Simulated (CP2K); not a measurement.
**C2H4O2 (methyl formate): PM6**

Aim: the vertical singlet–triplet gap of C2H4O2 (methyl formate) at PM6, from 2 runs. 

The results are computed with CP2K 2026.2.

5 further runs of the same task are left out: 5 set aside as unsound or not needed.

## (1) Starting point

The species is C2H4O2 (8 atoms), meant as a singlet with charge 0. As SMILES, `COC=O`. The shape is that of a PBE0-D4/def2-TZVP optimisation. This is one conformer, not always the lowest.

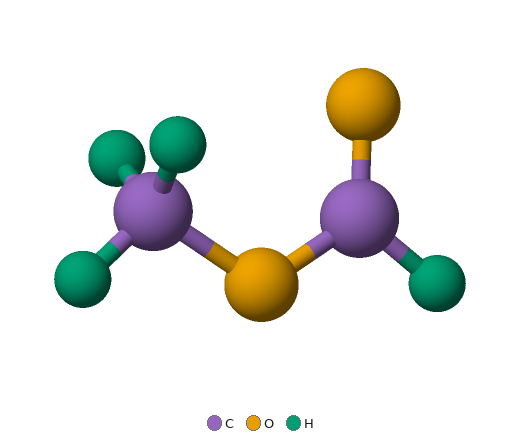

The structure, seen from a chosen angle (carbon purple, oxygen amber, hydrogen teal).

## (2) The energy at PM6

Contents of molecule.xyz:

```xyz
8

C      0.012500     1.014000    -0.113700
O      0.065700    -0.091700     0.787600
C      0.016500    -1.291800     0.216700
O     -0.066200    -1.504700    -0.957200
H     -0.916500     0.996100    -0.684900
H      0.062500     1.905400     0.506600
H      0.853900     0.981700    -0.806900
H      0.064000    -2.066100     0.996100
```

Contents of molecule.inp:

```
&FORCE_EVAL
    METHOD QUICKSTEP
    &DFT
        &QS
            METHOD PM6
            EPS_DEFAULT 1.0E-10
            &SE
                &COULOMB
                    CUTOFF [angstrom] 50
                    RC_RANGE [angstrom] 0
                &END COULOMB
                &EXCHANGE
                    CUTOFF [angstrom] 50
                    RC_RANGE [angstrom] 0
                &END EXCHANGE
            &END SE
        &END QS
        &POISSON
            PERIODIC NONE
            POISSON_SOLVER ANALYTIC
        &END POISSON
        &SCF
            SCF_GUESS ATOMIC
            EPS_SCF 1.0E-06
            MAX_SCF 150
            ADDED_MOS 2
            &DIAGONALIZATION
                ALGORITHM STANDARD
            &END DIAGONALIZATION
            &MIXING
                METHOD DIRECT_P_MIXING
                ALPHA 0.4
            &END MIXING
        &END SCF
        &PRINT
            &MOMENTS
                PERIODIC F
                REFERENCE COM
                MAX_MOMENT 1
            &END MOMENTS
            &MO ON
                ENERGIES T
                OCCUPATION_NUMBERS T
                NDIGITS 6
                &EACH
                    QS_SCF 0
                &END EACH
                ADD_LAST NUMERIC
            &END MO
            &HIRSHFELD OFF
            &END HIRSHFELD
        &END PRINT
    &END DFT
    &SUBSYS
        &CELL
            ABC 9.8 12 10
            PERIODIC NONE
        &END CELL
        &TOPOLOGY
            COORD_FILE_NAME molecule.xyz
            COORD_FILE_FORMAT XYZ
            &CENTER_COORDINATES
            &END CENTER_COORDINATES
        &END TOPOLOGY
    &END SUBSYS
&END FORCE_EVAL
&GLOBAL
    PROJECT molecule
    RUN_TYPE ENERGY
    PRINT_LEVEL MEDIUM
&END GLOBAL
```

Started as:

```
$ OMP_NUM_THREADS=1 cp2k.psmp molecule.inp > molecule.out
```

What it wrote:

```text
CP2K| version string:                                       CP2K version 2026.2
[...]
 GLOBAL| Method name                                                        CP2K
[...]
 GLOBAL| Run type                                                         ENERGY
[...]
                             - Atoms:                                          8
[...]
                             - Spherical basis functions:                     20
[...]
 Number of electrons:                                                         24
[...]
     1 P_Mix/Diag. 0.40E+00    0.0     0.72074127       -26.5575521501 -2.66E+01
[...]
    16 DIIS/Diag.  0.22E-06    0.0     0.00000061       -32.4215658808 -2.45E-11
  *** SCF run converged in    16 steps ***
  Core-core repulsion energy [eV]:                           1574.14776969247873
  Core Hamiltonian energy [eV]:                             -1460.51891325132283
  Two-electron integral energy [eV]:                        -1991.72906170585838
  Electronic energy [eV]:                                   -2456.38344410425179
  Total energy [eV]:                                         -882.23567441177329
  Atomic reference energy [eV]:                               878.66928085249720
  Heat of formation [kcal/mol]:                               -82.24299577715868
[...]
 SE_DIPOLE| Moment [Debye]         -0.10412218      -1.28247048      -1.35958440
 SE_DIPOLE| Derivative [a.u.]       0.00000000       0.00000000       0.00000000
 ENERGY| Total FORCE_EVAL ( QS ) energy [hartree]            -32.421565880752070
[...]
```

Wall time 0.4 s (1 thread of Arm Neoverse N1, shared host); peak memory 0.13 GiB.

## (3) The triplet

molecule.xyz is that of step 2.

Contents of molecule.inp:

```
&GLOBAL
  PROJECT_NAME molecule
  RUN_TYPE ENERGY
  PRINT_LEVEL MEDIUM
&END GLOBAL
&FORCE_EVAL
  METHOD QS
  &DFT
    MULTIPLICITY 3
    UKS T
    &QS
      METHOD PM6
      EPS_DEFAULT 1.0E-10
      &SE
        &COULOMB
          CUTOFF [angstrom] 50
          RC_RANGE [angstrom] 0
        &END COULOMB
        &EXCHANGE
          CUTOFF [angstrom] 50
          RC_RANGE [angstrom] 0
        &END EXCHANGE
      &END SE
    &END QS
    &POISSON
      PERIODIC NONE
      POISSON_SOLVER ANALYTIC
    &END POISSON
    &SCF
      SCF_GUESS ATOMIC
      EPS_SCF 1.0E-06
      MAX_SCF 150
      ADDED_MOS 2
      &DIAGONALIZATION
        ALGORITHM STANDARD
      &END DIAGONALIZATION
      &MIXING
        METHOD DIRECT_P_MIXING
        ALPHA 0.4
      &END MIXING
    &END SCF
    &PRINT
      &MOMENTS
        PERIODIC F
        REFERENCE COM
        MAX_MOMENT 1
      &END MOMENTS
      &MO ON
        ENERGIES T
        OCCUPATION_NUMBERS T
        NDIGITS 6
        &EACH
          QS_SCF 0
        &END EACH
        ADD_LAST NUMERIC
      &END MO
      &HIRSHFELD OFF
      &END HIRSHFELD
    &END PRINT
  &END DFT
  &SUBSYS
    &CELL
      ABC 9.8 12 10
      PERIODIC NONE
    &END CELL
    &TOPOLOGY
      COORD_FILE_NAME molecule.xyz
      COORD_FILE_FORMAT XYZ
      &CENTER_COORDINATES
      &END CENTER_COORDINATES
    &END TOPOLOGY
  &END SUBSYS
&END FORCE_EVAL
```

Started as:

```
$ OMP_NUM_THREADS=1 cp2k.psmp molecule.inp > molecule.out
```

What it wrote:

```text
CP2K| version string:                                       CP2K version 2026.2
[...]
 GLOBAL| Method name                                                        CP2K
[...]
 GLOBAL| Run type                                                         ENERGY
[...]
                             - Atoms:                                          8
[...]
                             - Spherical basis functions:                     20
[...]
 Number of electrons:                                                         13
[...]
     1 P_Mix/Diag. 0.40E+00    0.0     0.49618790       -26.5575521501 -2.66E+01
[...]
    65 DIIS/Diag.  0.47E-08    0.0     0.00000001       -32.2687538650  3.00E-09
  *** SCF run converged in    65 steps ***
  Core-core repulsion energy [eV]:                           1574.14776969247873
  Core Hamiltonian energy [eV]:                             -1441.04376333420078
  Two-electron integral energy [eV]:                        -2022.36290870038033
  Electronic energy [eV]:                                   -2452.22521768439128
  Total energy [eV]:                                         -878.07744799191221
  Atomic reference energy [eV]:                               878.66928085249720
  Heat of formation [kcal/mol]:                                13.64799107133859
[...]
 SE_DIPOLE| Moment [Debye]         -0.11745370      -3.61228907      -1.27471819
 SE_DIPOLE| Derivative [a.u.]       0.00000000       0.00000000       0.00000000
 ENERGY| Total FORCE_EVAL ( QS ) energy [hartree]            -32.268753864950853
[...]
```

It took 0.58 s on 1 thread of Arm Neoverse N1, shared host; peak memory 0.13 GiB.

## (4) Results

Level: PM6.

| quantity | value |
| --- | --- |
| singlet: total energy | -32.42157 Eh |
| singlet: dipole moment | 1.87 D |
| singlet: HOMO energy | -11.17 eV |
| singlet: LUMO energy | 0.54 eV |
| singlet: HOMO–LUMO gap | 11.71 eV |
| singlet: heat of formation | -82.2 kcal/mol |
| triplet: total energy | -32.26875 Eh |
| triplet: dipole moment | 3.83 D |
| triplet: HOMO energy (highest over α and β) | -7.53 eV |
| triplet: LUMO energy (lowest over α and β) | -3.51 eV |
| triplet: heat of formation | 13.6 kcal/mol |
| vertical energy of the triplet above the singlet | 4.158 eV |

At this shape the triplet lies 4.16 eV (96 kcal/mol) above the singlet.
